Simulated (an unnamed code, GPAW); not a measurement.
**BN in line between two Au chains: transmission at several levels**

How well does BN in line between two Au chains conduct at low bias, and how far do basis and functional move the answer?

Main program and level: GPAW 26.7.0 and the unnamed code; unnamed-code plane waves; Landauer transmission by layers, zero bias, in the first sound run; inputs show where later runs differ.

## (1) Starting point

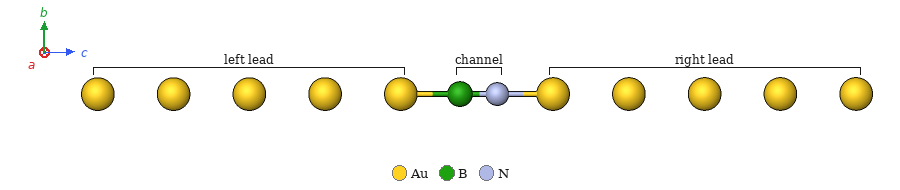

The starting structure, seen from the side, with the c axis across the page (gold yellow, boron green, nitrogen light blue).

The cell holds 12 atoms: 10 Au, 1 B and 1 N. Cell: a = 9.000 Å, b = 9.000 Å, c = 28.625 Å, α = 90.0°, β = 90.0°, γ = 90.0°. Regions: left lead, 5 atoms (5 Au); channel, 2 atoms (1 B and 1 N); right lead, 5 atoms (5 Au). Vacuum lies along a and b. The structure is stacked along c, and the current runs across the ab planes.

## (2) Plane-wave reference (PBE)

Plane waves give the reference curve, free of the bias of atom-centred orbitals.

The input, input.yaml:

```yaml
crystal:
  lattice:
    - [9.0, 0.0, 0.0]
    - [0.0, 9.0, 0.0]
    - [0.0, 0.0, 28.625]
  atoms:
    - { symbol: Au, position: [0.5, 0.5, 0.0454148472] }
    - { symbol: Au, position: [0.5, 0.5, 0.1362445415] }
    - { symbol: Au, position: [0.5, 0.5, 0.2270742358] }
    - { symbol: Au, position: [0.5, 0.5, 0.3179039301] }
    - { symbol: Au, position: [0.5, 0.5, 0.4087336245] }
    - { symbol: B, position: [0.5, 0.5, 0.479650655] }
    - { symbol: "N", position: [0.5, 0.5, 0.5243668122] }
    - { symbol: Au, position: [0.5, 0.5, 0.5912663755] }
    - { symbol: Au, position: [0.5, 0.5, 0.6820960699] }
    - { symbol: Au, position: [0.5, 0.5, 0.7729257642] }
    - { symbol: Au, position: [0.5, 0.5, 0.8637554585] }
    - { symbol: Au, position: [0.5, 0.5, 0.9545851528] }
kpoints:
  mp_grid: { grid: [1, 1, 3] }
hamiltonian:
  xc: pbe
scf:
  occupations: { method: fermi_dirac, width: 0.1 }
output:
  transmission:
    leads: [[0, 1]]
    e_range: [-2, 2]
    de: 0.05
    kmesh: [1, 1]
    reduced_basis: true
  write_potential: true
  write_density: true
  volumetric_format: npy
  elf: true
```

The run is started by

```bash
$ dft run input.yaml --threads 2 --pin off --max-ram 4096MiB --backend cpu --events-out ev --progress --plain --runs-dir out
```

Numbers of over 12 decimals in the logs are rounded to 6 here.

What it wrote:

```text
Engine: dft, aarch64-unknown-linux-gnu
Pseudopotentials: kind: paw
Pseudopotential: Au, paw, valence charge 19, recommended cutoff 420 eV (normal), Au.paw
Pseudopotential: B, paw, valence charge 3, recommended cutoff 420 eV (normal), B.paw
Pseudopotential: N, paw, valence charge 5, recommended cutoff 420 eV (normal), N.paw
Functional definition: PBE
  parameter kappa = 0.804
  parameter beta = 0.066725
  exchange = pbe_x(kappa = kappa, mu = beta*pi^2/3)
  correlation = pbe_c(beta = beta)
Crystal: 12 atoms, lattice volume = 2318.625 Å³
Basis set: ecut = 420 eV, 45339 PW (Γ)
Bands: 119, of which v1, the nominal top of the filled ones, is band 99 counted from 1 (98 counted from 0)
Symmetry: 8 space group operations
Space group: P4mm (ITA 99), of the structure as read, at distance tolerance 1.3e-4 Å
k-points: 2 of 3 (time reversal used)
Non-local potential: Au, projectors of the file, l = 0: 3, l = 1: 2, l = 2: 2, l = 3: 1
Non-local potential: B, projectors of the file, l = 0: 2, l = 1: 2, l = 2: 1
Non-local potential: N, projectors of the file, l = 0: 2, l = 1: 2, l = 2: 1
PAW form: soft (Blöchl's): semilocal exchange-correlation on the pseudo side does not see the compensation charge
PAW one-centre angular grid: Au, 590 points (default); XC on 64 Gauss nodes
PAW one-centre angular grid: B, 110 points (default); XC on 64 Gauss nodes
PAW one-centre angular grid: N, 110 points (default); XC on 64 Gauss nodes
Initial density: superposition of atomic densities (neutral atoms: chi_scale 0, normalization atom), corrected by the library's trained network
Initial wavefunctions: pseudopotential atomic-orbital guess
Functional: x = pbe(κ = 0.804, μ = 0.219515), c = pbe(β = 0.066725)
SCF iter   1: F=—  HF=-132017.101368 eV  |F-HF|=—  |Δ(HF+E_count)|=         —  Δρ=3.51e-3  dr2=1.46e0  ethr=1.77e-3  ⟨swp⟩=8.5  Hψ=1031  notcnv=0  defer=8
preconditioner: auto → LDOS  [insulator: Δε(μ)=0.436 eV  Ē_g=6.529 eV  σ=0.100 eV  W_gap=0.52  n_scr=244 (ndim 8)  ℏωp=8.4 eV  f_vac=0.790  D(μ)=15.25/eV (n_scr^D=56)  ε∞_Penn≈2.6  β→1.0]
SCF iter   2: F=—  HF=-132017.015100 eV  |F-HF|=—  |Δ(HF+E_count)|=   8.63e-2  Δρ=2.80e-3  dr2=3.02e-1  ethr=7.36e-4  ⟨swp⟩=2.5  Hψ=420  notcnv=0  defer=16
SCF iter   3: F=—  HF=-132016.998610 eV  |F-HF|=—  |Δ(HF+E_count)|=   1.65e-2  Δρ=1.63e-3  dr2=1.93e-1  ethr=1.52e-4  ⟨swp⟩=2.0  Hψ=422  notcnv=0  defer=16
SCF iter   4: F=—  HF=-132016.974534 eV  |F-HF|=—  |Δ(HF+E_count)|=   2.41e-2  Δρ=7.95e-4  dr2=4.18e-2  ethr=9.73e-5  ⟨swp⟩=2.5  Hψ=319  notcnv=0  defer=16
SCF iter   5: F=—  HF=-132016.971944 eV  |F-HF|=—  |Δ(HF+E_count)|=   2.59e-3  Δρ=4.54e-4  dr2=1.22e-2  ethr=2.11e-5  ⟨swp⟩=2.0  Hψ=274  notcnv=0  defer=16
SCF iter   6: F=—  HF=-132016.971507 eV  |F-HF|=—  |Δ(HF+E_count)|=   4.37e-4  Δρ=2.51e-4  dr2=3.47e-3  ethr=6.18e-6  ⟨swp⟩=2.0  Hψ=252  notcnv=0  defer=16
SCF iter   7: F=—  HF=-132016.971362 eV  |F-HF|=—  |Δ(HF+E_count)|=   1.45e-4  Δρ=1.52e-4  dr2=1.31e-3  ethr=1.75e-6  ⟨swp⟩=2.0  Hψ=339  notcnv=0  defer=16
SCF iter   8: F=—  HF=-132016.971443 eV  |F-HF|=—  |Δ(HF+E_count)|=   8.11e-5  Δρ=1.05e-4  dr2=6.37e-4  ethr=6.64e-7  ⟨swp⟩=1.5  Hψ=223  notcnv=0  defer=16
SCF iter   9: F=—  HF=-132016.971345 eV  |F-HF|=—  |Δ(HF+E_count)|=   9.79e-5  Δρ=6.10e-5  dr2=1.66e-4  ethr=3.22e-7  ⟨swp⟩=2.0  Hψ=339  notcnv=0  defer=16
SCF iter  10: F=—  HF=-132016.971390 eV  |F-HF|=—  |Δ(HF+E_count)|=   4.46e-5  Δρ=3.70e-5  dr2=6.69e-5  ethr=8.37e-8  ⟨swp⟩=2.0  Hψ=283  notcnv=0  defer=16
SCF iter  11: F=—  HF=-132016.972292 eV  |F-HF|=—  |Δ(HF+E_count)|=   9.02e-4  Δρ=2.08e-5  dr2=1.87e-5  ethr=3.38e-8  ⟨swp⟩=2.5  Hψ=361  notcnv=0  defer=16
SCF iter  12: F=—  HF=-132016.972295 eV  |F-HF|=—  |Δ(HF+E_count)|=   3.24e-6  Δρ=1.03e-5  dr2=4.68e-6  ethr=9.45e-9  ⟨swp⟩=2.0  Hψ=340  notcnv=0  defer=16
SCF iter  13: F=—  HF=-132016.972299 eV  |F-HF|=—  |Δ(HF+E_count)|=   4.28e-6  Δρ=6.46e-6  dr2=1.74e-6  ethr=2.36e-9  ⟨swp⟩=2.0  Hψ=337  notcnv=0  defer=16
SCF iter  14: F=—  HF=-132016.972302 eV  |F-HF|=—  |Δ(HF+E_count)|=   3.35e-6  Δρ=2.70e-6  dr2=3.23e-7  ethr=8.79e-10  ⟨swp⟩=2.0  Hψ=342  notcnv=0  defer=16
SCF iter  15: F=-132016.972303 eV  HF=-132016.972303 eV  |F-HF|=4.07e-8  |Δ(HF+E_count)|=   5.45e-8  Δρ=1.30e-6  dr2=7.51e-8  ethr=5.05e-11  ⟨swp⟩=16.0  Hψ=924  notcnv=0
SCF 1 converged in 15 iterations: F = -132016.972303 eV  dr2 = 7.51e-8
  greatest PAW one-centre occupation: 1.000 electrons in one spin orbital (limit 2), on the Au atom at site 7 (counted from 0), in its partial waves of l = 0
transmission: 37 of 222 steps passed
transmission: 74 of 222 steps passed
[...]
transmission: 222 of 222 steps passed
WARN: The output density's exchange-correlation potential varies sharply where the density is thin. Do not read a vacuum level from v_tot or v_xc, or from such a field of the output density. On a cell that repeats whose density bears no net charge and no dipole along the vacuum's axis use v_es (v_loc + v_h of the components); under efield.dipole_correction with no amplitude use v_es + v_field, which holds any externa [...]
SCF converged after 15 iterations
Free energy (F): -132016.972303 eV
Harris-Foulkes:  -132016.972303 eV  (|F-HF|=4.07e-8)
Internal energy: -132016.448639 eV  (E = F + TS)
E sigma→0 (E₀):  -132016.710471 eV
Entropy (-TS):   -0.523663 eV (-43.639 meV/atom)
Fermi energy:    -4.481932 eV
--- Per-component energies (eV) ---
  E_band       = -6449.830685
  E_kinetic    = 6226.247988
  E_local      = -65075.279031  (includes V_loc(G=0)·N_el)
  E_nonlocal   = 807.169696
  E_hartree    = 29041.362595
  E_xc         = -2348.768656
  E_vxc        = -2831.615388  (∫ρ·V_xc dr)
  E_paw        = -97283.310687  (= ΣΔE_a)
  E_vpaw       = -3659.094511  (= ΣTr[D̂ρ^β])
  E_aug_tail   = 0.014405  (compensation charges beyond the density's cutoff)
  E_ewald      = -3383.884951
  E_smearing   = -0.523663  (= −TS)
  E_closure    = -0.000000  (closes the sum)
  Σ components = -132016.972303   (vs F -132016.972303, Δ=0.00e0)
--- Band table (eV) ---
  k-point 0: bands = [... 95 lower, -4.7112, -4.7112, -4.6001, -4.6001, -4.5262, -4.1253, -2.9731, -1.9166, ... 16 higher]
  k-point 1: bands = [... 95 lower, -4.7853, -4.7805, -4.6222, -4.5676, -4.5676, -4.0073, -3.1073, -1.7792, ... 16 higher]
--- Transmission ---
  basis      : 717 plane waves across, 37 finite elements along
  points     : 1, standing for a mesh of 1 x 1
  energies   : 81 from -2.000000 to 2.000000 eV about the Fermi level, 0.050000 eV apart; the leads are filled to 0.000000 eV, and channels, transmission and decay are at 0.000000 eV
  crystal 0  : Au1, at the sites [0, 1], period 2.6000 Å, over 26.00 Å; its Hamiltonian steps by up to 39.0 meV: too much for a lead, lay more layers or, if its atoms are ordered, name the step of that order
    offset         : up to 0.0000 Å between an atom of the period and one for which it stands
    channels       : 1.000000e0 a spin
    conductance    : none, the energies end too early or step too widely for 300 K: set another output.transmission.e_range or a lower de, or, where they end at an eighth of basis.ecutwfc, a higher one
  junction   : crystal 0 to crystal 0, 0.70 to 26.72 Å
    transmission   : 2.157377e-1 a spin
    error estimate : 8.011933e-6 a spin from the reduction of the transverse basis, at the most 4.688536e-4 at -1.100000 eV
    conductance    : none, the energies end too early or step too widely for 300 K: set another output.transmission.e_range or a lower de, or, where they end at an eighth of basis.ecutwfc, a higher one
```

It took 3.3 min on 2 threads of Arm Neoverse V1, shared host; peak memory 2.6 GiB.

This step gave:

```yaml
free_energy: -132016.9723 eV
smearing_term_ts: 0.5237 eV
symmetry_operations: 8
lead_level: 0 eV from the Fermi level
transmission_at_the_fermi_level_one_spin: 0.2157
open_channels_of_the_lead_at_the_fermi_level_one_spin: 1
step_of_the_potential_along_the_lead: 39 meV
offset_of_the_lead: 0 Å
```

One spin. Table of transmission, zone mean by energy, zero at the Fermi level:

```tsv
energy (eV)	transmission, zone mean
-2.000	0.523
-1.800	0.529
-1.600	0.649
-1.400	0.834
-1.200	1.01
-1.150	1.15
-1.050	1.15
-1.000	1.09
-0.800	0.873
-0.600	0.755
-0.400	0.923
-0.250	1.07
-0.200	1.05
0.000	0.216
0.200	0.143
0.400	0.104
0.600	0.0843
0.800	0.0729
1.000	0.0660
1.200	0.0616
1.400	0.0587
1.600	0.0565
1.800	0.0549
2.000	0.0534
```

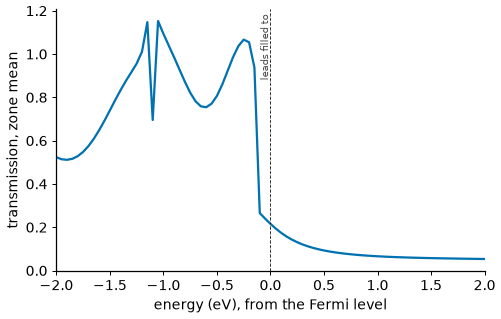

Transmission, zone mean against energy.

One spin. Table of open channels, zone mean by energy, zero at the Fermi level:

```tsv
energy (eV)	open channels, zone mean
-2.000	3
-1.800	3
-1.600	3
-1.400	5
-1.200	5
-1.000	6
-0.800	4
-0.600	4
-0.400	4
-0.200	3
0.000	1
0.200	1
0.400	1
0.600	1
0.800	1
1.000	1
1.200	1
1.400	1
1.600	1
1.800	1
2.000	1
```

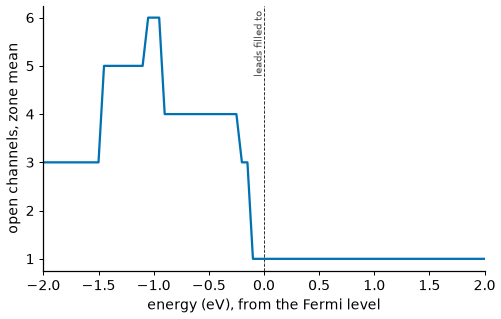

Open channels, zone mean against energy.

Crystal 0, spin -, k parallel (0, 0); distinct values, listed up to 1.5 1/Å. Table of Im kz of the slowest decaying states by energy, zero at the Fermi level:

```tsv
energy (eV)	decay 1 (Å⁻¹)	decay 2 (Å⁻¹)	decay 3 (Å⁻¹)	decay 4 (Å⁻¹)
-2.000	0.629	0.712	0.713	1.45
-1.500	0.225	0.225	0.429	1.41
-1.000	1.37	1.37	1.47	-
-0.500	0.589	0.589	1.32	1.32
0.000	0.121	0.248	0.789	1.26
0.500	0.263	0.435	0.907	0.907
1.000	0.327	0.548	0.987	0.987
1.500	0.360	0.626	1.05	1.05
2.000	0.371	0.683	1.03	1.07
```

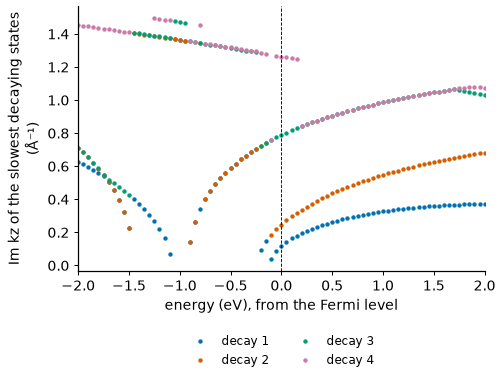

Im kz of the slowest decaying states against energy.

Crystal 0, spin -, k parallel (0, 0). Table of Re kz of states that move upwards by energy, zero at the Fermi level:

```tsv
energy (eV)	channel 1 (Å⁻¹)	channel 2 (Å⁻¹)	channel 3 (Å⁻¹)	channel 4 (Å⁻¹)	channel 5 (Å⁻¹)	channel 6 (Å⁻¹)
-2.000	-0.696	-0.696	0.641	-	-	-
-1.500	-0.541	-0.541	0.714	-	-	-
-1.000	-0.399	-0.399	0.203	0.804	0.911	0.911
-0.500	-0.244	-0.244	0.514	0.954	-	-
0.000	0.668	-	-	-	-	-
0.500	0.760	-	-	-	-	-
1.000	0.825	-	-	-	-	-
1.500	0.880	-	-	-	-	-
2.000	0.929	-	-	-	-	-
```

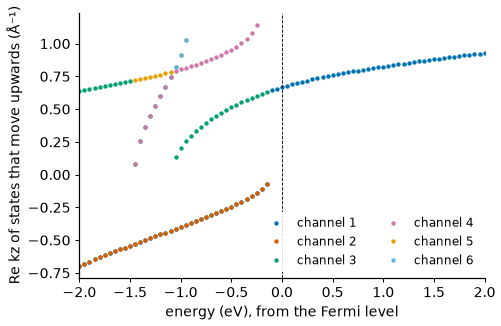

Re kz of states that move upwards against energy.

The electrostatic potential energy of an electron (with the applied field's), less the Fermi level, planar mean oscillates, so the rows of the table below give means over windows of 2.53 Å about each position, cut where the curve ends. Its maxima inside the range that stand out by 2 % of the span (Å: eV): 2.5: 6.09, 5.2: 6.10, 7.8: 6.09, 10.4: 6.07, 12.8: 6.18, 14.5: 6.16, 15.7: 6.31, 18.2: 6.16, 20.9: 6.08, 23.4: 6.11, 26.1: 6.09. Its minima: 1.3: 4.47, 3.9: 4.50, 6.6: 4.45, 9.1: 4.47, 11.6: 4.57, 13.7: 5.39, 15.1: 5.68, 17.0: 4.60, 19.5: 4.54, 22.1: 4.44, 24.7: 4.49, 27.3: 4.48.

Table of electrostatic potential energy of an electron (with the applied field's), less the Fermi level, planar mean by z; means over each step:

```tsv
z (Å)	electrostatic potential energy of an electron (with the applied field's), less the Fermi level, planar mean (eV)
1.26	5.27
3.79	5.30
6.33	5.26
8.86	5.28
11.39	5.34
13.92	5.84
16.45	5.42
18.98	5.36
21.51	5.28
24.04	5.31
26.57	5.31
```

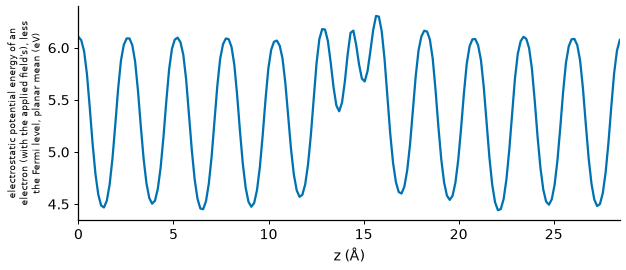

Electrostatic potential energy of an electron (with the applied field's), less the Fermi level, planar mean against z.

The valence density, planar mean oscillates, so the rows of the table below give means over windows of 2.53 Å about each position, cut where the curve ends. Its maxima inside the range that stand out by 2 % of the span (Å: e/Å³): 1.3: 0.211, 3.9: 0.212, 6.6: 0.209, 9.1: 0.212, 11.6: 0.209, 14.9: 0.0603, 17.0: 0.209, 19.5: 0.212, 22.1: 0.209, 24.7: 0.212, 27.3: 0.211. Its minima: 2.5: 0.0153, 5.2: 0.0152, 7.8: 0.0152, 10.4: 0.0144, 13.7: 0.0190, 15.8: 0.0244, 18.2: 0.0153, 20.9: 0.0149, 23.4: 0.0154, 26.1: 0.0152.

The valence density, planar mean by z; means over each step:

```tsv
z (Å)	valence density, planar mean (e/Å³)
1.26	0.0922
3.79	0.0924
6.33	0.0921
8.86	0.0923
11.39	0.0922
13.92	0.0331
16.45	0.0963
18.98	0.0915
21.51	0.0907
24.04	0.0907
26.57	0.0900
```

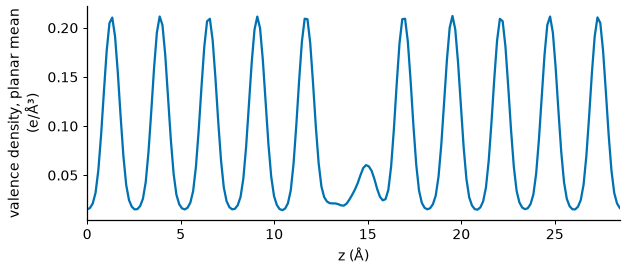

Valence density, planar mean, plotted against z.

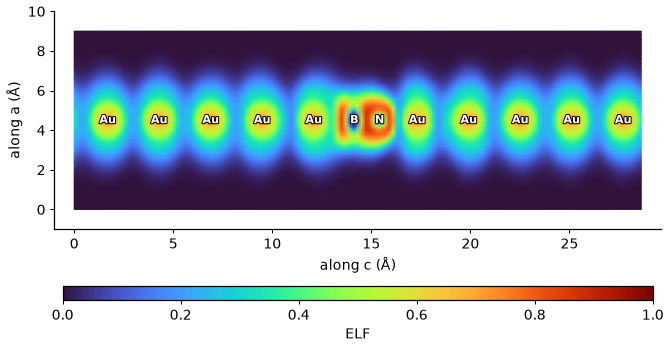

ELF in the ca plane at fractional y = 0.500, with atoms of Au and B and N within 0.2 Å of it. It is the smooth field of the valence electrons, not physical close to the nuclei.

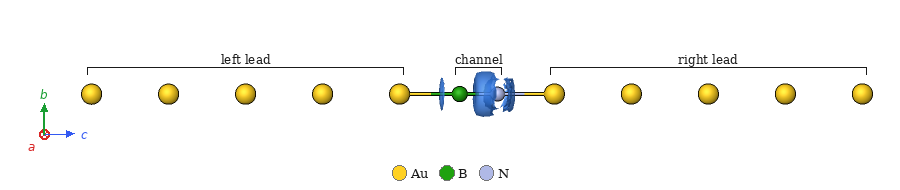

Surface of ELF = 0.79.

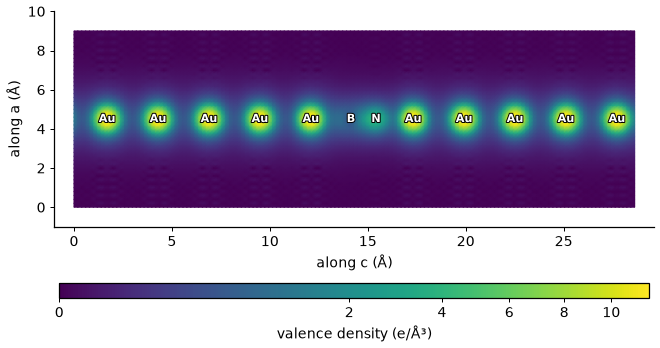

Valence density in the ca plane at fractional y = 0.500, with atoms of Au and B and N within 0.2 Å of it. It is the smooth field of the valence electrons, not physical close to the nuclei. The colour scale is stretched toward low values.

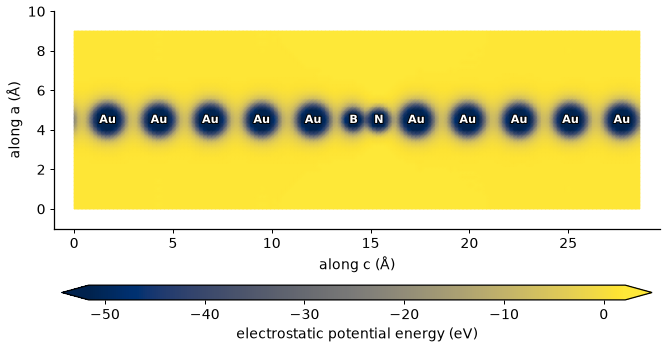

Electrostatic potential energy in the ca plane at fractional y = 0.500, with atoms of Au and B and N within 0.2 Å of it. With pseudopotentials it is smooth inside the atoms' cores, unlike the true potential.

T at the Fermi level is 0.216; the potential still steps by 39 meV from one lead period to the next, more than the program accepts for a lead, so the cell is too short for a firm reference, and the program's own error estimates apply.

(Continued in part 2 of 3.)

[Logs are printed without paths, hosts, clocks, repeated set-up lines and the standing remarks that a program may print on its own settings, such as how far it seeks lower states.]

[Hosts, paths, dates, database ids (printed as entryN), source tags and the programs' standing remarks are cut or masked in the printed files.]
